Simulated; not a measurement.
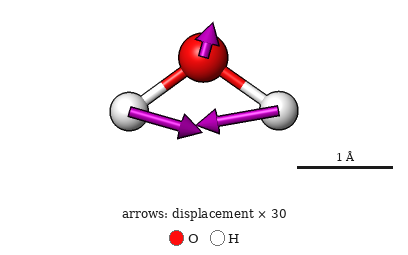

This is a relaxation of H$_{2}$O. The starting structure is drawn; purple arrows show the displacements, 30 times their true length. The two geometries are superimposed by the best rigid fit.

The picture is a ball-and-stick view, seen face on.

It is one of the separated products of a reaction.

Level of theory: RKS PBE0-D4/def2-TZVP. Set-up: force threshold 0.005 eV/Å; at most 200 steps.

### Describe the change and its energy.

The energy falls by 1.82 kJ/mol in 3 geometry steps. Largest force component: 0.72 eV/Å at the start, 0.00049 eV/Å at the end. An H atom moves most after the best rigid fit: 0.030 Å. Largest moves by element: H 0.030 Å, O 0.013 Å. Among the contacts that change: H–O 0.976 → 0.960 Å. Bond angles that change, for instance: H–O–H 108.8° → 105.1°.

A run of the PBE0-D4/def2-TZVP relaxation behind this (3 atoms in its input) took 0.55 s of wall time on 4 threads of Arm Neoverse V2. The host was shared with other jobs. The program was a development build.
